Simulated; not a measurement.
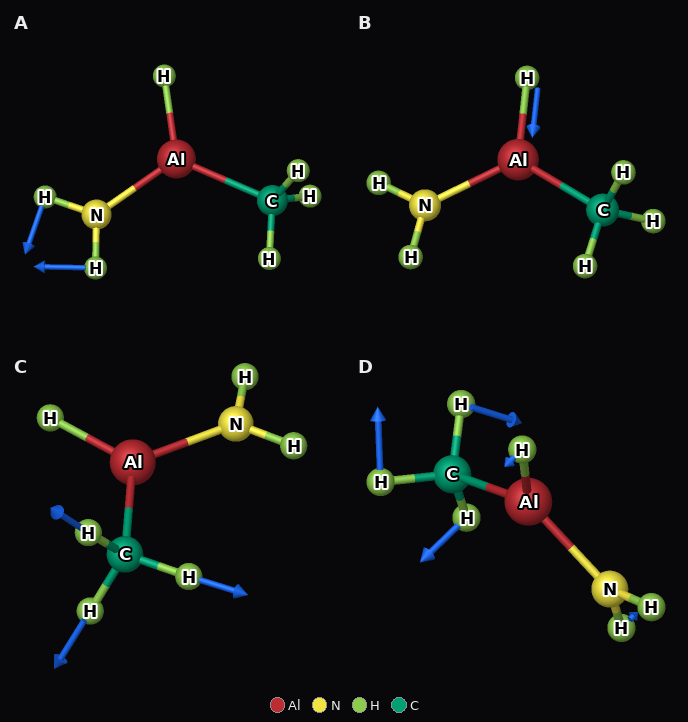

4 normal modes of one molecule or complex, as arrows. Harmonic vibrations computed with RKS PBE0-D4/def2-TZVP at a stationary point of the same level.

Match the panels to the wavenumbers 57 cm⁻¹, 1569 cm⁻¹, 1916 cm⁻¹, 3036 cm⁻¹.

A: 1569 cm⁻¹, angle bending
B: 1916 cm⁻¹, Al–H stretching
C: 3036 cm⁻¹, in-phase stretching of 3 C–H bonds
D: 57 cm⁻¹, a torsion or out-of-plane motion in which bond lengths and bond angles hardly change

Time and hardware: the PBE0-D4/def2-TZVP vibrational analysis behind this (9 atoms in its input) needed 40 s on 2 threads of Intel Xeon 6975P-C. The host was shared, and the program was a development build.
